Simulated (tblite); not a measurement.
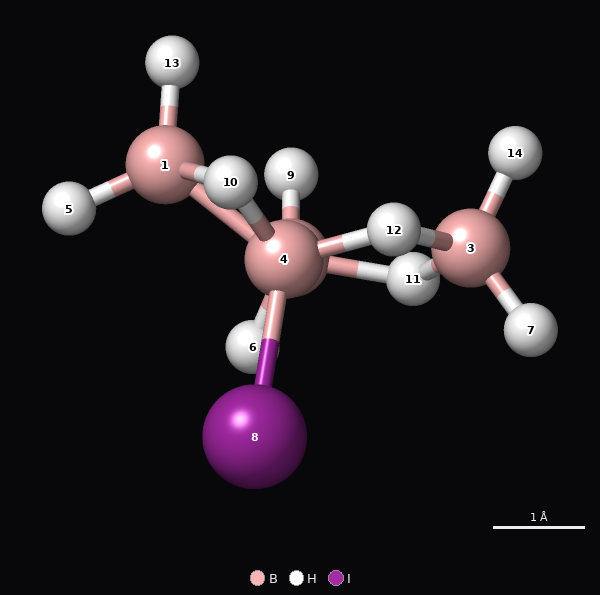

*The structure as given in the input (ball-and-stick view, seen at an oblique angle; atoms are numbered from 1 in the order of the input).*

# Relaxed scan of B4H9I

B4H9I (arachno-B4H10 (I for H, site b on B)), computed with GFN2-xTB relaxed scan under a harmonic restraint, gas phase (tblite 0.8.0).

The input:
```
{"job": {"xc": "GFN2-xTB", "basis": "xTB", "coordinate": [["d", [8, 0], 1], ["d", [8, 3], -1]], "kind": "drive"}, "charge": 0, "multiplicity": 1}
B      0.573125     1.225812     1.244049
B     -0.711048    -0.600160     0.675777
B     -0.678395    -0.501840    -1.581575
B      0.754787     0.117358    -0.037028
H      1.223050     1.029487     2.196532
H     -0.493209    -1.585124     1.281770
H     -0.252424    -1.317189    -2.311121
I      2.485036    -1.206336    -0.100108
H     -1.709294    -0.066718     0.965075
H      1.248507     1.329513     0.124446
H     -1.102409    -1.083330    -0.552820
H      0.359114     0.264315    -1.256455
H     -0.202543     2.101544     1.279898
H     -1.472504     0.267779    -1.973489
```

The first line tells a small driver script what to run in tblite; the rest is the geometry in Å.

Launched with:
```bash
OMP_NUM_THREADS=1 python <driver script> task.json out
```

What the program printed:
```
point  coordinate     E/eV
  0     -0.205     -362.31225
  1     -0.355     -362.38373
  2     -0.500     -362.43494
  3     -0.645     -362.46762
  4     -0.794     -362.47847
  5     -0.954     -362.49646
  6     -1.113     -362.54056
  7     -1.254     -362.57085
```

Summary:

| quantity | value |
| --- | --- |
| outcome | converged |
| hardware | 1 CPU thread, shared host |
| wall time | 0.83 s |
| peak memory | 0.18 GiB |

Hardware used: one thread of Arm Neoverse V2. The machine was shared with other jobs.
